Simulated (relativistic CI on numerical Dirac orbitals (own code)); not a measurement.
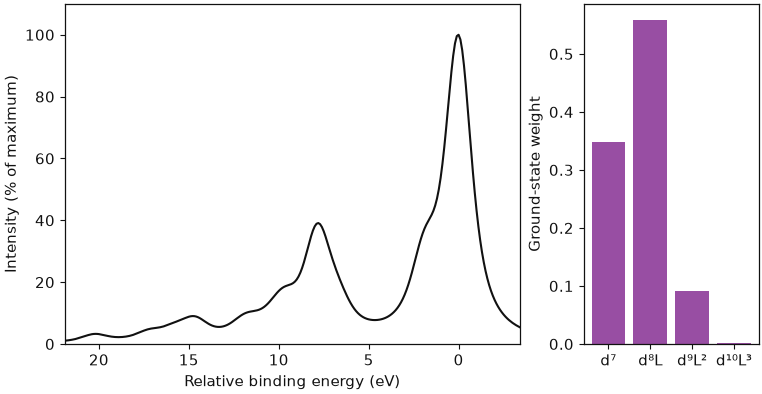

3s photoemission of nominal Ni³⁺ (d⁷) with Δ = 0, U_dd = 6.3, U_pd = 7.7, 10Dq = 1.45 (ligand 0.5), V(eg) = 2.45, V(t2g) = −1.08 eV, final-state hopping scaled by 1. Charge-transfer multiplet model of a cubic metal–ligand cluster, up to 3 ligand holes (L), atomic integrals computed for Dirac–Coulomb–Breit ions and scaled by 0.7, 20 K, Voigt broadening (Lorentzian 1.4 eV, Gaussian 0.8 eV). Energies are counted from the highest peak in the lower part of the range.

> Describe the spectrum and the ground state.

The main maxima lie at 0.0 eV (100), 7.8 eV (39) and 14.8 eV (9), heights in % of the largest. The ground state is 35 % d⁷, 56 % d⁸L and 9 % d⁹L², with 7.75 d electrons and S = 0.51.

Known limits: exchange splitting of an s hole is too large without intra-shell correlation.
